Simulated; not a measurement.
# A vacancy of Sb at several sites of antimonene zigzag nanoribbon, H-capped, Sb4H (190 atoms)

Aim: make a vacancy of Sb at several sites of antimonene zigzag nanoribbon, H-capped, Sb4H (190 atoms), relax each, and compare their energies.

Main program and level: unnamed code; Kohn-Sham DFT, PBE, PAW (set soft_2), plane waves.

## (1) Set-up

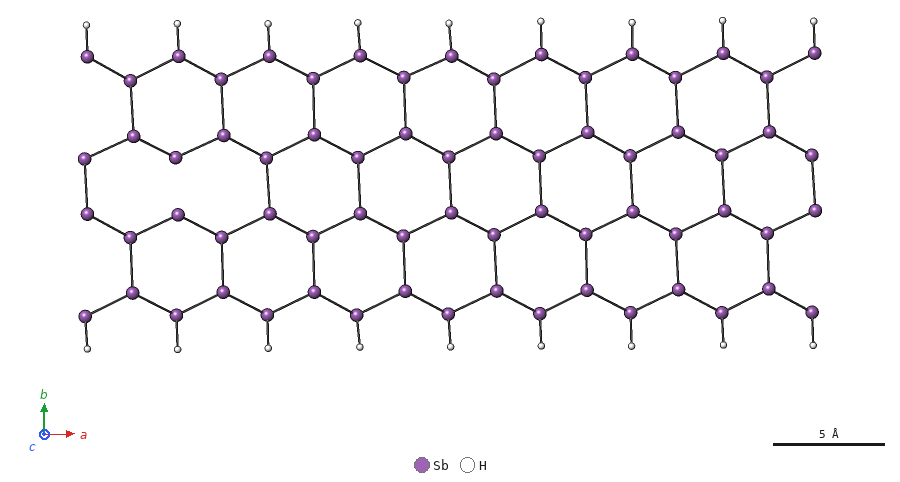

Start, viewed in part; antimony purple, hydrogen white. Drawn is a stretch of 33 Å of the 78 Å that the cell measures along a, seen along the normal of the ab plane.

The cell holds 190 atoms: 152 Sb and 38 H. Its edges and angles: a = 78.280 Å, b = 26.687 Å, c = 13.650 Å, α = 90.0°, β = 90.0°, γ = 90.0°. It derives from Sb (antimonene). Antimonene (a = 4.12 Å), rectangular cell with x along the zigzag direction; strip nominally 15 Å wide, 19 periods, edges capped with H, 12 Å of vacuum; not relaxed, displaced by a Gaussian of 0.02 Å. Regions: sheet, 152 atoms (152 Sb); hydrogen, 38 atoms (38 H). Vacuum lies along b and c. The structure repeats along a.

What the set-up can't give: The main run has no spin polarisation, so any moments at edges, vacancies or dangling bonds can't form in it. Only the Γ point is sampled, in a cell whose periodic width is 78 Å. The levels lack spin–orbit coupling, which is large for the heavy elements here.

## (2) Single point at the start

A single point comes first, to see the forces before anything moves.

The input, input.yaml:

```yaml
crystal:
  lattice:
    - [78.28, 0.0, 0.0]
    - [0.0, 26.6871, 0.0]
    - [0.0, 0.0, 13.65]
  atoms:
    - { symbol: Sb, position: [0.02633, 0.32119, 0.56161] }
    - { symbol: Sb, position: [0.99977, 0.27731, 0.43965] }
    - { symbol: Sb, position: [0.99951, 0.45472, 0.56286] }
    - { symbol: Sb, position: [0.02606, 0.40976, 0.44121] }
    - { symbol: Sb, position: [0.02622, 0.58756, 0.5589] }
    - { symbol: Sb, position: [0.0001, 0.54536, 0.43919] }
    - { symbol: Sb, position: [0.0001, 0.72254, 0.55826] }
    - { symbol: Sb, position: [0.02559, 0.67756, 0.44113] }
    - { symbol: Sb, position: [0.07898, 0.32258, 0.55787] }
    - { symbol: Sb, position: [0.05279, 0.27712, 0.43846] }
    - { symbol: Sb, position: [0.05285, 0.45684, 0.56081] }
    - { symbol: Sb, position: [0.07875, 0.4106, 0.44103] }
    - { symbol: Sb, position: [0.07927, 0.58913, 0.56101] }
    - { symbol: Sb, position: [0.05266, 0.54574, 0.43957] }
    - { symbol: Sb, position: [0.053, 0.72194, 0.56131] }
    - { symbol: Sb, position: [0.07916, 0.67884, 0.44011] }
    - { symbol: Sb, position: [0.13139, 0.32103, 0.5581] }
    - { symbol: Sb, position: [0.10548, 0.2772, 0.43744] }
    - { symbol: Sb, position: [0.10559, 0.45619, 0.55765] }
    - { symbol: Sb, position: [0.13156, 0.41091, 0.43898] }
    - { symbol: Sb, position: [0.13155, 0.58942, 0.56174] }
    - { symbol: Sb, position: [0.10512, 0.5459, 0.43934] }
    - { symbol: Sb, position: [0.10558, 0.72413, 0.56028] }
    - { symbol: Sb, position: [0.13119, 0.67823, 0.44048] }
    - { symbol: Sb, position: [0.18381, 0.32124, 0.55823] }
    - { symbol: Sb, position: [0.15769, 0.27882, 0.4381] }
    - { symbol: Sb, position: [0.1578, 0.45514, 0.56032] }
    - { symbol: Sb, position: [0.18403, 0.4114, 0.43982] }
    - { symbol: Sb, position: [0.18354, 0.58941, 0.56048] }
    - { symbol: Sb, position: [0.15813, 0.54316, 0.44164] }
    - { symbol: Sb, position: [0.15771, 0.72358, 0.56252] }
    - { symbol: Sb, position: [0.18422, 0.67917, 0.44106] }
    [... 152 atom lines left out ...]
    - { symbol: H, position: [0.84221, 0.22588, 0.51007] }
    - { symbol: H, position: [0.84184, 0.77585, 0.49027] }
    - { symbol: H, position: [0.89477, 0.22584, 0.51163] }
    - { symbol: H, position: [0.89491, 0.77562, 0.48616] }
    - { symbol: H, position: [0.94709, 0.22684, 0.50989] }
    - { symbol: H, position: [0.94774, 0.77553, 0.49037] }
kpoints:
  mp_grid: { grid: [1, 1, 1] }
hamiltonian:
  xc: pbe
scf:
  occupations: { method: fermi_dirac, width: 0.025 }
output:
  forces: true
```

Launch:

```console
dft run input.yaml --threads 32 --pin off --max-ram 143360MiB --backend cuda --events-out ev --progress --plain --runs-dir out
```

Numbers of over 12 decimals in the logs are rounded to 6 here.

The log of the run:

```text
[...]
Pseudopotentials: kind: paw
Pseudopotential: Sb, paw, valence charge 15, recommended cutoff 420 eV (normal), Sb.paw
Pseudopotential: H, paw, valence charge 1, recommended cutoff 420 eV (normal), H.paw
[...]
device memory: the entry about to start is reckoned to put 78.3 GiB on a device that reports 182.5 GiB free
GPU FFT provider: cuFFT
GPU libraries: cuBLAS 13.8.1, cuFFT 12.4.0, cuSOLVER 12.3.2
GPU matrix products: emulated (plane waves: as basis.precision tells), large ones in fixed point in workspaces of 1.00 GiB
Crystal: 190 atoms, lattice volume = 28515.753 Å³
Basis set: ecut = 420 eV, 557325 PW (Γ), exchange–correlation on 1080×360×192 points (8 copies of the dense FFT grid, shifted against one another)
Bands: 1349, of which v1, the nominal top of the filled ones, is band 1159 counted from 1 (1158 counted from 0)
Symmetry: 1 space group operations
Space group: P1 (ITA 1), of the structure as read, at distance tolerance 3.1e-4 Å
k-points: 1
[...]
Initial density: superposition of atomic densities (neutral atoms: chi_scale 0, normalization atom), corrected by the library's trained network
Initial wavefunctions: pseudopotential atomic-orbital guess
GPU buffer pool allocated for 9331200 grid points (all kernels)
GPU transforms: local potential and band sums: pruned to the plane-wave sphere, on 540×180×90
GPU projectors: on the FFT box's points about the atoms, with room for 1998648 of them (16 bands a pass); a geometry past the room, sums that fail their trial, or a want of GPU memory keeps the tables, and a block in half precision can take them where they are the faster
[...]
SCF iter   1: F=—  HF=-986217.102906 eV  |F-HF|=—  |Δ(HF+E_count)|=         —  Δρ=8.99e-4  dr2=5.13e-1  ethr=1.77e-3  ⟨swp⟩=8.0  Hψ=5362  notcnv=0
preconditioner: auto → Resta (q_TF=auto, 1.796 Å⁻¹)  ε∞=1.8  [insulator: Δε(μ)=1.564 eV  Ē_g=7.066 eV  σ=0.025 eV  W_gap=1.00  n_scr=2768 (ndim 8)  ℏωp=6.2 eV  f_vac=0.744  D(μ)=0.00/eV (n_scr^D=0)  ε∞_Penn≈1.8  vacuum switching on, ρ_ref=3.6e-3 e/Å³]
SCF iter   2: F=—  HF=-986217.152150 eV  |F-HF|=—  |Δ(HF+E_count)|=   4.92e-2  Δρ=5.00e-4  dr2=1.92e-1  ethr=2.21e-5  ⟨swp⟩=3.0  Hψ=2738  notcnv=0  defer=174
SCF iter   3: F=—  HF=-986217.198214 eV  |F-HF|=—  |Δ(HF+E_count)|=   4.61e-2  Δρ=3.17e-4  dr2=1.08e-1  ethr=8.28e-6  ⟨swp⟩=6.0  Hψ=2639  notcnv=0  defer=169
automatic band count: iteration 3 solves 1344 bands in place of 1349: the levels show a gap, and the empty bands left out lie too high to hold charge; the band table lists the bands solved (type scf.n_extra_bands for more)
SCF iter   4: F=—  HF=-986217.203796 eV  |F-HF|=—  |Δ(HF+E_count)|=   5.58e-3  Δρ=1.06e-4  dr2=8.28e-3  ethr=4.67e-6  ⟨swp⟩=2.0  Hψ=1438  notcnv=0  defer=169
SCF iter   5: F=—  HF=-986217.204401 eV  |F-HF|=—  |Δ(HF+E_count)|=   6.05e-4  Δρ=5.19e-5  dr2=1.27e-3  ethr=3.57e-7  ⟨swp⟩=2.0  Hψ=1486  notcnv=0  defer=169
[...]
SCF iter  11: F=—  HF=-986217.223959 eV  |F-HF|=—  |Δ(HF+E_count)|=   1.63e-6  Δρ=3.31e-7  dr2=1.11e-7  ethr=4.31e-12  ⟨swp⟩=5.0  Hψ=3547  notcnv=0
SCF iter  12: F=-986217.223959 eV  HF=-986217.223959 eV  |F-HF|=7.80e-9  |Δ(HF+E_count)|=   6.31e-8  Δρ=1.55e-7  dr2=1.77e-8  ethr=4.31e-12  ⟨swp⟩=4.0  Hψ=2957  notcnv=0
SCF 1 converged in 12 iterations: F = -986217.223959 eV  dr2 = 1.77e-8
[...]
SCF converged after 12 iterations
Free energy (F): -986217.223959 eV
Harris-Foulkes:  -986217.223959 eV  (|F-HF|=7.80e-9)
Internal energy: -986217.223959 eV  (E = F + TS)
E sigma→0 (E₀):  -986217.223959 eV
Fermi energy:    -1.833476 eV
--- Per-component energies (eV) ---
[...]
Σ components = -986217.223959   (vs F -986217.223959, Δ=0.00e0)
--- Forces (eV/Å), atoms counted from 1 ---
[... 190 lines of forces left out ...]
  max |Σ_I F_I| component: 4.74e-5 eV/Å
```

It took 10 s on 1 × NVIDIA GB200 with 32 threads of Arm Neoverse V2, shared host; peak memory 4.4 GiB; 30 s of CPU time.

That memory is the host's; the program planned 78.3 GiB on the GPU.

The r.m.s. force at the start is 0.30 eV/Å.

## (3) Relaxation

The atoms are relaxed in the fixed cell, aiming at the force tolerance of the input.

The input, input.yaml:

```yaml
crystal:
  lattice:
    - [78.28, 0.0, 0.0]
    - [0.0, 26.6871, 0.0]
    - [0.0, 0.0, 13.65]
  atoms:
    [... the 190 atom lines of step 2 ...]
kpoints:
  mp_grid: { grid: [1, 1, 1] }
hamiltonian:
  xc: pbe
scf:
  occupations: { method: fermi_dirac, width: 0.025 }
output:
  forces: true
relax:
  f_tol: 0.05
  max_steps: 120
```

The log of the run:

```text
[...]
Crystal: 190 atoms, lattice volume = 28515.753 Å³
Basis set: ecut = 420 eV, 557325 PW (Γ), exchange–correlation on 1080×360×192 points (8 copies of the dense FFT grid, shifted against one another)
Bands: 1391, of which v1, the nominal top of the filled ones, is band 1159 counted from 1 (1158 counted from 0)
Symmetry: 1 space group operations
[...]
k-points: 1
[...]
SCF iter   1: F=—  HF=-986217.105041 eV  |F-HF|=—  |Δ(HF+E_count)|=         —  Δρ=9.00e-4  dr2=5.15e-1  ethr=1.77e-3  ⟨swp⟩=8.0  Hψ=5654  notcnv=0  defer=14
[...]
SCF iter   2: F=—  HF=-986217.152759 eV  |F-HF|=—  |Δ(HF+E_count)|=   4.77e-2  Δρ=5.01e-4  dr2=1.95e-1  ethr=2.22e-5  ⟨swp⟩=3.0  Hψ=2784  notcnv=0  defer=216
[...]
SCF iter   8: F=-986217.223944 eV  HF=-986217.223940 eV  |F-HF|=4.39e-6  |Δ(HF+E_count)|=   2.30e-5  Δρ=4.76e-6  dr2=2.19e-5  ethr=2.55e-9  ⟨swp⟩=4.0  Hψ=3109  notcnv=0
SCF 1 converged in 8 iterations: F = -986217.223944 eV  dr2 = 2.19e-5
[...]
relax step   1: F+E_penalty+E_count = -986217.22394421 eV  Δ(F+E_penalty+E_count) = +0.000e0 eV  max|allowed force component| = 1.369e0 eV/Å  Δτ_max = 0.0000 Å  (8 SCF iters, dr2 threshold 6.25e-5 eV, accepted)
[...]
relax step   2: F+E_penalty+E_count = -986216.84783083 eV  Δ(F+E_penalty+E_count) = +3.761e-1 eV  max|allowed force component| = 1.039e0 eV/Å  Δτ_max = 0.1610 Å  (7 SCF iters, dr2 threshold 1.00e-4 eV, rejected (line search))
[...]
relax step   3: F+E_penalty+E_count = -986218.45135393 eV  Δ(F+E_penalty+E_count) = -1.227e0 eV  max|allowed force component| = 2.080e-1 eV/Å  Δτ_max = 0.0805 Å  (11 SCF iters, accepted)
[...]
relax step   4: F+E_penalty+E_count = -986218.48304168 eV  Δ(F+E_penalty+E_count) = -3.169e-2 eV  max|allowed force component| = 2.841e-3 eV/Å  Δτ_max = 0.0171 Å  (6 SCF iters, dr2 threshold 2.70e-6 eV, accepted)
[...]
relax step   5: F+E_penalty+E_count = -986218.48304278 eV  Δ(F+E_penalty+E_count) = -1.102e-6 eV  max|allowed force component| = 2.820e-3 eV/Å  Δτ_max = 0.0000 Å  (5 SCF iters, accepted)
SCF converged after 5 iterations
Free energy (F): -986218.483043 eV
[...]
Internal energy: -986218.483043 eV  (E = F + TS)
E sigma→0 (E₀):  -986218.483043 eV
Fermi energy:    -1.869584 eV
[...]
Σ components = -986218.483043   (vs F -986218.483043, Δ=0.00e0)
--- Forces (eV/Å), atoms counted from 1 ---
[... 190 lines of forces left out ...]
  max |Σ_I F_I| component: 1.83e-5 eV/Å
--- Relaxed structure (5 steps of the walk, 4 accepted, 0 SCFs on fresh bases) ---
  F+E_penalty+E_count = -986218.48304278 eV   max|allowed force component| = 2.820e-3 eV/Å
  atoms:
[... 190 atom lines left out ...]
```

It took 33 s on 1 × NVIDIA GB200 with 32 threads; peak memory 4.9 GiB; 1.7 min of CPU time.

The relaxation converged after 5 steps, 1.26 eV below its start, with a largest force component of 0.0028 eV/Å.

## (4) Single point at the relaxed geometry

One more single point at the end of the walk gives the fuller output and checks the residual forces.

The input, input.yaml:

```yaml
crystal:
  lattice:
    - [78.28, 0.0, 0.0]
    - [0.0, 26.6871, 0.0]
    - [0.0, 0.0, 13.65]
  atoms:
    - { symbol: Sb, position: [0.02634, 0.32189, 0.55885] }
    - { symbol: Sb, position: [1.0e-05, 0.27753, 0.4391] }
    - { symbol: Sb, position: [0.99995, 0.4553, 0.55925] }
    - { symbol: Sb, position: [0.0263, 0.41102, 0.43951] }
    - { symbol: Sb, position: [0.02627, 0.58883, 0.56069] }
    - { symbol: Sb, position: [3.0e-05, 0.54464, 0.44013] }
    [... 178 atom lines left out ...]
    - { symbol: H, position: [0.84209, 0.2246, 0.51162] }
    - { symbol: H, position: [0.84206, 0.77529, 0.48755] }
    - { symbol: H, position: [0.89475, 0.22461, 0.51171] }
    - { symbol: H, position: [0.89469, 0.77537, 0.4856] }
    - { symbol: H, position: [0.94733, 0.2247, 0.51199] }
    - { symbol: H, position: [0.94737, 0.77542, 0.48846] }
kpoints:
  mp_grid: { grid: [1, 1, 1] }
hamiltonian:
  xc: pbe
scf:
  occupations: { method: fermi_dirac, width: 0.025 }
output:
  forces: true
  populations: true
  dos:
    method: { smearing: { sigma: 0.08 } }
    de: 0.1
    projected:
      site_lists:
        H: [H]
        Sb: [Sb]
        hydrogen: [152, 153, 154, 155, 156, 157, 158, 159, 160, 161, 162, 163, 164, 165, 166, 167, 168, 169, 170, 171, 172, 173, 174, 175, 176, 177, 178, 179, 180, 181, 182, 183, 184, 185, 186, 187, 188, 189]
  eigenvalues: true
  write_density: true
  write_potential: true
  volumetric_format: npy
  elf: true
```

The log of the run:

```text
[...]
GPU FFT provider: cuFFT
GPU libraries: cuBLAS 13.8.1, cuFFT 12.4.0, cuSOLVER 12.3.2
[...]
Crystal: 190 atoms, lattice volume = 28515.753 Å³
Basis set: ecut = 420 eV, 557325 PW (Γ), exchange–correlation on 1080×360×192 points (8 copies of the dense FFT grid, shifted against one another)
Bands: 1391, of which v1, the nominal top of the filled ones, is band 1159 counted from 1 (1158 counted from 0)
Symmetry: 1 space group operations
[...]
k-points: 1
[...]
GPU buffer pool allocated for 9331200 grid points (all kernels)
[...]
SCF iter   1: F=—  HF=-986218.351395 eV  |F-HF|=—  |Δ(HF+E_count)|=         —  Δρ=8.69e-4  dr2=4.36e-1  ethr=1.77e-3  ⟨swp⟩=8.0  Hψ=5677  notcnv=0  defer=7
[...]
SCF iter  12: F=-986218.483015 eV  HF=-986218.483015 eV  |F-HF|=2.79e-9  |Δ(HF+E_count)|=   2.56e-9  Δρ=9.65e-8  dr2=1.01e-8  ethr=4.31e-12  ⟨swp⟩=10.0  Hψ=7300  notcnv=0
SCF 1 converged in 12 iterations: F = -986218.483015 eV  dr2 = 1.01e-8
[...]
WARN: The output density's exchange-correlation potential varies sharply where the density is thin. Do not read a vacuum level from v_tot or v_xc, or from such a field of the output density. On a cell that repeats whose density bears no net charge and no dipole along the vacuum's axis use v_es (v_loc + v_h of the components); [...]
SCF converged after 12 iterations
Free energy (F): -986218.483015 eV
[...]
Internal energy: -986218.483015 eV  (E = F + TS)
E sigma→0 (E₀):  -986218.483015 eV
Fermi energy:    -1.869640 eV
[...]
--- Forces (eV/Å), atoms counted from 1 ---
[... 190 lines of forces left out ...]
  max |Σ_I F_I| component: 3.11e-5 eV/Å
--- Band table (eV) ---
[... left out ...]
--- Löwdin populations: 190 sites ---
  site symbol       q [e]
[... 190 lines, one an atom, left out ...]
  spilling = 0.003020 (of n_electrons = 2318.000000)
```

The job ended after 24 s (1 × NVIDIA GB200 with 32 threads; peak memory 8.2 GiB).

That memory is the host's; the program planned 80 GiB on the GPU.

The program notes that the exchange-correlation potential is rough where the density is thin.

Read from the output:

```
free energy                                      : -986218.4830 eV
free energy per atom                             : -5190.6236 eV/atom
SCF cycles                                       : 12
r.m.s. force component                           : 0.00137 eV/Å
longest force                                    : 0.00551 eV/Å
Fermi energy                                     : -1.87 eV
gap (highest filled to lowest empty level) : 1.6 eV
spilling of the projection                       : 0.00302
```

[end of part 1 of 3]

[Logs are printed without paths, hosts, clocks, repeated set-up lines and the standing remarks that a program may print on its own settings, such as how far it seeks lower states.]

[Hosts, paths, dates, database ids (printed as entryN), source tags and the programs' standing remarks are cut or masked in the printed files.]
